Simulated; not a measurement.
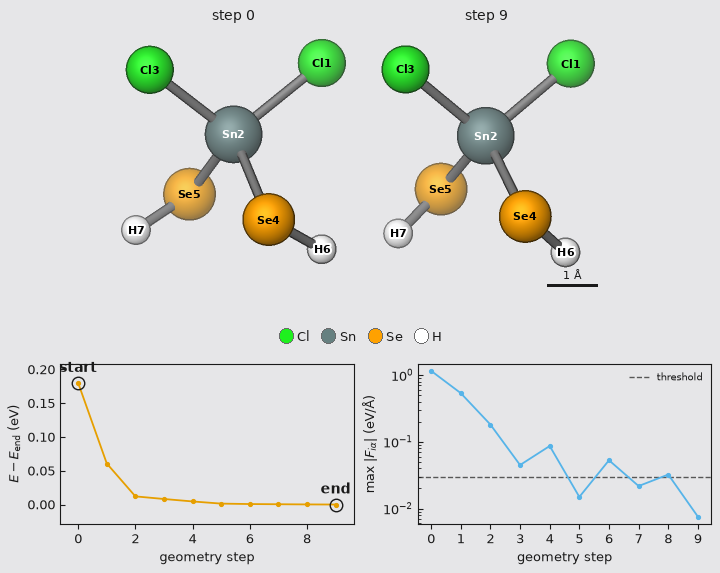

First and last geometry of a relaxation of SnH2Se2Cl2 (coarse preliminary run), with the history of the run. The picture is a ball-and-stick view, seen at a tilt.

The start comes from a force field.

Theory: RKS PBE-D4/def2-SVP. (force threshold 0.03 eV/Å; at most 200 steps)

### What do the curves and the structures tell?

It converged. Over 9 geometry steps the energy falls by 0.180 eV. Largest force component: 1.2 eV/Å at the start, 0.0076 eV/Å at the end. The forces were under the threshold at step 5 (counted from 0), but the run went on from there. The largest move after the best rigid fit is that of H7, 0.22 Å. By element the largest moves are H 0.22 Å, Cl 0.17 Å, Se 0.14 Å, Sn 0.03 Å. Some distances before and after: Se4–H6 1.572 → 1.488 Å, Se5–H7 1.563 → 1.488 Å, Sn2–Se4 2.505 → 2.547 Å, Sn2–Cl3 2.325 → 2.366 Å. Among the angles between lasting bonds that change: Se4–Sn2–Se5 108.9° → 115.5°, Cl1–Sn2–Se5 109.3° → 104.3°, Cl3–Sn2–Se4 108.5° → 104.2°.

```
step  E − E(0), eV  largest force component, eV/Å
   0        0.0000                         1.1573
   1       -0.1192                         0.5366
   2       -0.1678                         0.1814
   3       -0.1717                         0.0449
   4       -0.1753                         0.0866
   5       -0.1785                         0.0149
   6       -0.1791                         0.0529
   7       -0.1794                         0.0217
   8       -0.1797                         0.0323
   9       -0.1799                         0.0076
```

Timing: the run behind this (7 atoms in its input) took 19 s of wall time on 4 threads of Arm Neoverse V2. Launch command: `dft run in.yaml --threads 4 --pin off --events-out ev --progress --plain --max-ram 11315MiB`. The host was shared with other jobs. The program was a development build.
